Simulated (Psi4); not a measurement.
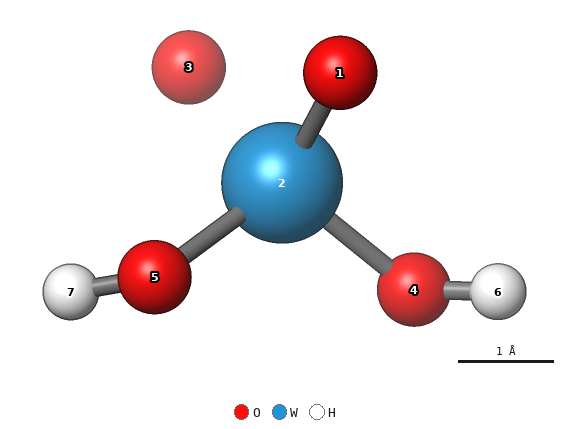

The input geometry (ball-and-stick view, seen at a tilt; atoms are numbered from 1 in the order of the input). Sticks mark near contacts.

Single-point calculation, with input and output: WH2O4

WH2O4, computed with wB97X-V/def2-SVP, RKS, core potentials def2 (Psi4 1.11).

A bond length was changed on purpose from its optimised value.

## Input (run_ase.py)
```python
import numpy as np
from ase.calculators.psi4 import Psi4
from ase.io import read

atoms = read('h2o4w.xyz')
calc = Psi4(atoms=atoms, method='wb97x-v', basis='def2-SVP', memory='2200MB', num_threads=1, charge=0, multiplicity=1, label='h2o4w')
calc.psi4.set_options({'puream': True, 'e_convergence': 1e-09, 'd_convergence': 1e-08, 'scf_type': 'pk', 'dft_radial_points': 99, 'dft_spherical_points': 590})
atoms.calc = calc

print(f'energy: {atoms.get_potential_energy():.6f} eV')
```

## File h2o4w.xyz
```
7
H2O4W
O     -1.862011     1.110565    -0.586837
W     -0.530981     0.053115    -0.464917
O      0.838560     0.682730     1.599940
O     -1.135511    -1.717685    -0.270787
O      0.524389     0.231205    -2.011967
H     -2.045461    -2.003185    -0.378397
H      1.471879     0.383995    -2.016827
```

Run as:
```bash
python run_ase.py
```

## Output
```
=> Loading Basis Set <=

    Name: DEF2-SVP
    Role: ORBITAL
    Keyword: BASIS

    !!!  WARNING: ECP capability is in beta. Please check occupations closely.  !!!

         ---------------------------------------------------------
                                   SCF
                              RKS Reference
                        1 Threads,   2098 MiB Core
         ---------------------------------------------------------

  ==> Geometry <==

    Molecular point group: c1
    Full point group: C1

    Geometry (in Angstrom), charge = 0, multiplicity = 1:

       Center              X                  Y                   Z               Mass
    ------------   -----------------  -----------------  -----------------  -----------------
         O           -1.364314473778     1.058369082834    -0.153768508032    15.994914619570
         W           -0.033284473778     0.000919082834    -0.031848508032   183.950930920000
         O            1.336256526222     0.630534082834     2.033008491968    15.994914619570
         O           -0.637814473778    -1.769880917166     0.162281491968    15.994914619570
         O            1.022085526222     0.179009082834    -1.578898508032    15.994914619570
         H           -1.547764473778    -2.055380917166     0.054671491968     1.007825032230
         H            1.969575526222     0.331799082834    -1.583758508032     1.007825032230

  Running in c1 symmetry.

  Rotational constants: A =      0.10975  B =      0.08839  C =      0.08052 [cm^-1]
  Rotational constants: A =   3290.25983  B =   2649.83789  C =   2413.98504 [MHz]
  Nuclear repulsion =  204.921491020920143

  Charge       = 0
  Multiplicity = 1
  Electrons    = 48
  Nalpha       = 24
  Nbeta        = 24

  ==> Algorithm <==

  SCF Algorithm Type is PK.
  DIIS enabled.
  MOM disabled.
  Fractional occupation disabled.
  Guess Type is SAD.
  Energy threshold   = 1.00e-09
  Density threshold  = 1.00e-08
  Integral threshold = 1.00e-12

  ==> Primary Basis <==

  Basis Set: DEF2-SVP
    Blend: DEF2-SVP
    Number of shells: 42
    Number of basis functions: 98
    Number of Cartesian functions: 107
    Spherical Harmonics?: true
    Max angular momentum: 3

  Core potential: DEF2-SVP
    Number of shells: 4
    Number of ECP primitives: 10
    Number of ECP core electrons: 60
    Max angular momentum: 3

  ==> DFT Potential <==

   => LibXC <=

    Version 7.1.2

   => Composite Functional: WB97X-V <=

    wB97X-V Hyb-GGA Exchange-Correlation Functional

    Deriv               =              1
    GGA                 =           TRUE
    Meta                =          FALSE

    Exchange Hybrid     =           TRUE
    MP2 Hybrid          =          FALSE

   => Exchange-Correlation Functionals <=

    1.0000   wB97X-V range-separated functional

   => Exact (HF) Exchange <=

    0.8330            HF,LR [omega = 0.3000]
    0.1670               HF

   => LibXC Density Thresholds  <==

    XC_HYB_GGA_XC_WB97X_V:  1.00E-14

   => VV10 Non-Local Parameters <=

    VV10 B              =     6.0000E+00
    VV10 C              =     1.0000E-02

   => Molecular Quadrature <=

    Radial Scheme          =       TREUTLER
    Pruning Scheme         =           NONE
    Nuclear Scheme         =       TREUTLER

    Blocking Scheme        =         OCTREE
    BS radius alpha        =              1
    Pruning alpha          =              1
    Radial Points          =             99
    Spherical Points       =            590
    Total Points           =         393809
    Total Blocks           =           2869
    Max Points             =            256
    Max Functions          =             95
    Weights Tolerance      =       1.00E-15

  ==> Integral Setup <==

  Using in-core PK algorithm.
   Calculation information:
      Number of atoms:                   7
      Number of AO shells:              42
      Number of primitives:             77
      Number of atomic orbitals:       107
      Number of basis functions:        98

      Integral cutoff                 1.00e-12
      Number of threads:                 1

  Performing in-core PK
  Using 35305578 doubles for integral storage.
  We computed 342396 shell quartets total.
  Whereas there are 408156 unique shell quartets.

  Computing range-separated integrals for PK
  We computed 342396 wK shell quartets total.
  Whereas there are 408156 wK unique shell quartets.

  ==> DiskJK: Disk-Based J/K Matrices <==

    J tasked:                  Yes
    K tasked:                  Yes
    wK tasked:                 Yes
    Omega:               3.000E-01
    Memory [MiB]:              800
    Schwarz Cutoff:          1E-12

  Cached 100.0% of DFT collocation blocks in 0.755 [GiB].

  Minimum eigenvalue in the overlap matrix is 1.0301444173E-02.
  Reciprocal condition number of the overlap matrix is 2.4136247786E-03.
    Using symmetric orthogonalization.

  ==> Pre-Iterations <==

  SCF Guess: Superposition of Atomic Densities via on-the-fly atomic UHF (no occupation information).

   -------------------------
    Irrep   Nso     Nmo
   -------------------------
     A         98      98
   -------------------------
    Total      98      98
   -------------------------

  ==> Iterations <==

                        Total Energy        Delta E     RMS |[F,P]|

   @RKS iter SAD:  -366.82612157832619   -3.66826e+02   0.00000e+00
   @RKS iter   1:  -367.37331823644729   -5.47197e-01   1.64909e-02 DIIS/ADIIS
   @RKS iter   2:  -356.09894755829936    1.12744e+01   4.00144e-02 DIIS/ADIIS
   @RKS iter   3:  -368.41033252214396   -1.23114e+01   8.45713e-03 DIIS/ADIIS
   @RKS iter   4:  -366.53271203195357    1.87762e+00   2.27746e-02 DIIS/ADIIS
   @RKS iter   5:  -368.69515762570535   -2.16245e+00   3.76514e-03 DIIS/ADIIS
   @RKS iter   6:  -368.72850309328095   -3.33455e-02   2.28688e-03 DIIS/ADIIS
   @RKS iter   7:  -368.74738271089188   -1.88796e-02   9.80868e-04 DIIS/ADIIS
   @RKS iter   8:  -368.75038580162180   -3.00309e-03   6.77380e-04 DIIS/ADIIS
   @RKS iter   9:  -368.75300603933800   -2.62024e-03   1.08453e-04 DIIS/ADIIS
   @RKS iter  10:  -368.75316570295178   -1.59664e-04   9.09309e-05 DIIS
   @RKS iter  11:  -368.75328003185871   -1.14329e-04   6.13816e-05 DIIS
   @RKS iter  12:  -368.75342535474135   -1.45323e-04   2.43884e-05 DIIS
   @RKS iter  13:  -368.75348745671658   -6.21020e-05   1.01400e-05 DIIS
   @RKS iter  14:  -368.75349404497729   -6.58826e-06   8.65748e-06 DIIS
   @RKS iter  15:  -368.75349689038467   -2.84541e-06   2.77965e-06 DIIS
   @RKS iter  16:  -368.75349710748515   -2.17100e-07   1.77723e-06 DIIS
   @RKS iter  17:  -368.75349717401252   -6.65274e-08   9.33148e-07 DIIS
   @RKS iter  18:  -368.75349722898693   -5.49744e-08   5.96835e-07 DIIS
   @RKS iter  19:  -368.75349725118969   -2.22028e-08   4.24304e-07 DIIS
   @RKS iter  20:  -368.75349725683293   -5.64324e-09   3.03634e-07 DIIS
   @RKS iter  21:  -368.75349726638279   -9.54986e-09   1.30041e-07 DIIS
   @RKS iter  22:  -368.75349726775363   -1.37084e-09   7.52694e-08 DIIS
   @RKS iter  23:  -368.75349726809867   -3.45040e-10   4.48311e-08 DIIS
   @RKS iter  24:  -368.75349726827369   -1.75021e-10   3.00409e-08 DIIS
   @RKS iter  25:  -368.75349726833991   -6.62226e-11   2.52664e-08 DIIS
   @RKS iter  26:  -368.75349726838090   -4.09841e-11   1.44404e-08 DIIS
   @RKS iter  27:  -368.75349726839539   -1.44951e-11   9.11709e-09 DIIS
  Energy and wave function converged.

  ==> Post-Iterations <==

   Electrons on quadrature grid:
      Ntotal   =   48.0000008075 ; deviation = 8.075e-07

    Orbital Energies [Eh]
    ---------------------

    Doubly Occupied:

       1A    -19.308007     2A    -19.298098     3A    -19.294600
       4A    -19.194172     5A     -3.253574     6A     -1.907965
       7A     -1.898040     8A     -1.875750     9A     -1.171735
      10A     -1.159644    11A     -1.082005    12A     -0.910909
      13A     -0.699910    14A     -0.688745    15A     -0.579279
      16A     -0.571153    17A     -0.551414    18A     -0.527393
      19A     -0.516837    20A     -0.499811    21A     -0.483445
      22A     -0.360668    23A     -0.327785    24A     -0.326295

    Virtual:

      25A     -0.052655    26A     -0.038824    27A     -0.010013
      28A      0.031189    29A      0.039822    30A      0.051459
      31A      0.083204    32A      0.115496    33A      0.126847
      34A      0.180231    35A      0.208877    36A      0.255624
      37A      0.351076    38A      0.362325    39A      0.366917
      40A      0.371830    41A      0.379155    42A      0.633439
      43A      0.686868    44A      0.721107    45A      0.793644
      46A      0.805440    47A      0.953031    48A      0.958196
      49A      0.984316    50A      1.001488    51A      1.023218
      52A      1.046077    53A      1.062981    54A      1.093528
      55A      1.143037    56A      1.157855    57A      1.165172
      58A      1.176083    59A      1.227328    60A      1.235897
      61A      1.252828    62A      1.286249    63A      1.327116
      64A      1.339866    65A      1.365061    66A      1.398161
      67A      1.431418    68A      1.515377    69A      1.545342
      70A      1.577339    71A      1.591400    72A      1.628378
      73A      1.826161    74A      1.903644    75A      2.286266
      76A      2.297334    77A      2.686285    78A      2.696248
      79A      2.708160    80A      2.779496    81A      2.820056
      82A      2.825428    83A      2.832540    84A      2.834687
      85A      2.842289    86A      2.862651    87A      2.881069
      88A      2.917004    89A      2.971199    90A      2.998615
      91A      3.023203    92A      3.158959    93A      3.188142
      94A      3.369683    95A      3.739825    96A      3.748860
      97A     68.023599    98A    575.884936

    Final Occupation by Irrep:
              A
    DOCC [    24 ]
    NA   [    24 ]
    NB   [    24 ]

  @RKS Final Energy:  -368.75349726839539

   => Energetics <=

    Nuclear Repulsion Energy =            204.9214910209201435
    One-Electron Energy =                -934.9700264657224125
    Two-Electron Energy =                 390.5453471613895999
    DFT Exchange-Correlation Energy =     -29.4394696735590990
    Empirical Dispersion Energy =           0.0000000000000000
    VV10 Nonlocal Energy =                  0.1891606885763702
    Total Energy =                       -368.7534972683953924

Computation Completed

Properties will be evaluated at   0.000000,   0.000000,   0.000000 [a0]

Properties computed using the SCF density matrix

 Multipole Moments:

 ------------------------------------------------------------------------------------
     Multipole            Electronic (a.u.)      Nuclear  (a.u.)        Total (a.u.)
 ------------------------------------------------------------------------------------

 L = 1.  Multiply by 2.5417464519 to convert [e a0] to [Debye]
 Dipole X            :         -5.8552782            5.3016895           -0.5535887
 Dipole Y            :          0.5587705           -1.7507633           -1.1919928
 Dipole Z            :         -5.0564070            3.2617006           -1.7947064
 Magnitude           :                                                    2.2244726

 ------------------------------------------------------------------------------------

	total time  =        150 seconds =       2.50 minutes
```

## Standard output
```
energy: -10034.293762 eV
```

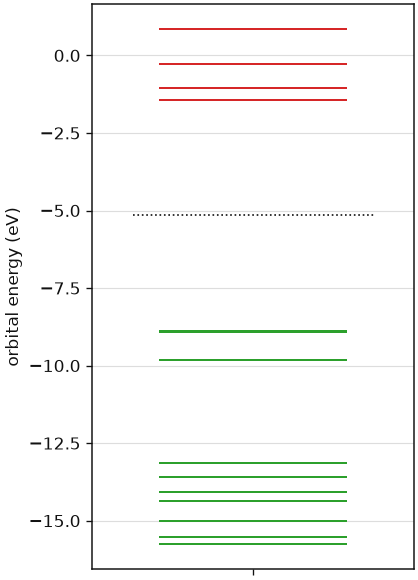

Orbital energies near the frontier; the dotted line parts filled from empty levels, and levels within 0.02 eV of each other stand side by side. Highest filled −8.88 eV, lowest empty −1.43 eV, 7.45 eV apart.

## Key numbers

| quantity | value |
| --- | --- |
| outcome | converged |
| total energy | −368.753497 hartree |
| basis functions | 98 |
| HOMO | −8.88 eV |
| LUMO | −1.43 eV |
| dipole moment | 5.65 D |
| hardware | 1 thread of AMD EPYC (Zen 5), 32 GiB of memory available, shared host |
| wall time | 2.5 min |
| peak memory | 1.3 GiB |
